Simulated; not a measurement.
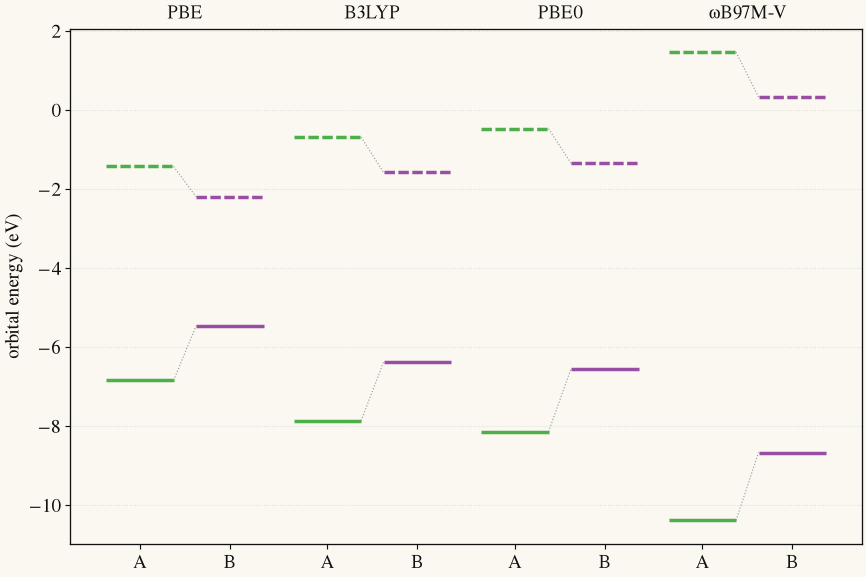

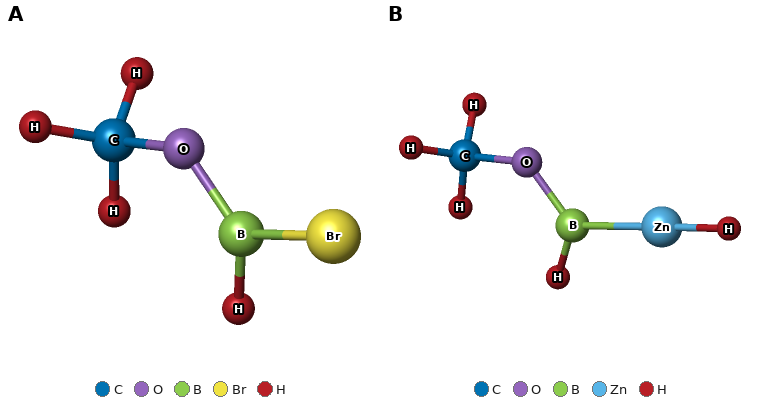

One change: A, CH₄BBrO (SMILES COBBr), becomes B, CH₅BOZn (SMILES CO[BH][ZnH]). Br on B is replaced by ZnH. HOMO (solid) and LUMO (dashed) computed in def2-TZVPP at PBE0-D4/def2-TZVP geometries, both minima by their frequencies, gas phase. Empty levels above zero depend strongly on the basis.

What does the change do to HOMO and LUMO?

PBE: the HOMO rises by 1.38 eV, the LUMO falls by 0.77 eV, and the separation goes from 5.41 to 3.26 eV. B3LYP: the HOMO rises by 1.49 eV, the LUMO falls by 0.89 eV, and the separation goes from 7.18 to 4.80 eV. PBE0: the HOMO rises by 1.60 eV, the LUMO falls by 0.88 eV, and the separation goes from 7.67 to 5.20 eV. ωB97M-V: the HOMO rises by 1.71 eV, the LUMO falls by 1.14 eV, and the separation goes from 11.85 to 9.00 eV.

Do the functionals agree on the effect?

They agree on the direction for both levels; the HOMO shift lies between 1.38 and 1.71 eV and the LUMO shift between −1.14 and −0.77 eV, while the separations themselves differ by up to 6.4 eV between functionals.

Note: one conformer of each flexible molecule.
